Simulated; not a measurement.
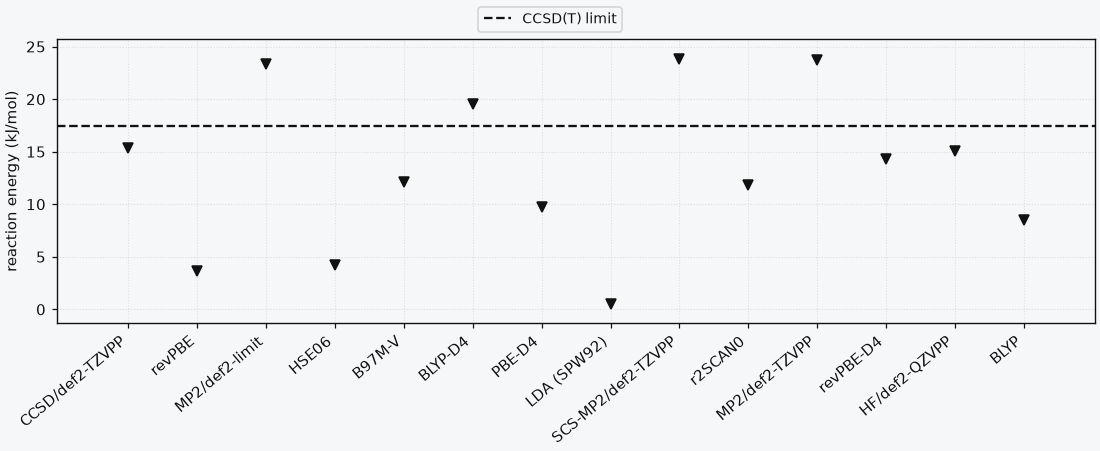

Electronic reaction energy of GeSiH₅OF (F[SiH2][O][GeH3]) + H₂ ([H][H]) → GeH₄ ([GeH4]) + SiH₃OF (O[SiH2]F) (SMILES in brackets) at several levels (functionals in def2-TZVPP unless a basis is named), isolated molecules at PBE0-D4 triple-zeta geometries, minima by their frequencies, no zero-point or thermal terms. The line is frozen-core CCSD(T) at the basis limit (MP2 extrapolated from triple and quadruple zeta, plus CCSD(T) less MP2 in a smaller set). No dispersion term is added to revPBE, HSE06, r2SCAN0 and BLYP. The distance of CCSD/def2-TZVPP, SCS-MP2/def2-TZVPP and MP2/def2-TZVPP to the limit includes basis error.

Which level comes closest to the line (CCSD(T) limit), and which misses most?

Answer. Closest BLYP-D4 (19.5 kJ/mol), against 17.4 kJ/mol; farthest LDA (SPW92) (0.5 kJ/mol).

What range do the values span, the line included?

Answer. From 0.5 kJ/mol (LDA (SPW92)) to 23.9 kJ/mol (SCS-MP2/def2-TZVPP).

Note: no scalar relativity up to krypton; outer-core shells are correlated without core-valence functions, which makes the correlated values less sure; one conformer of each flexible molecule.
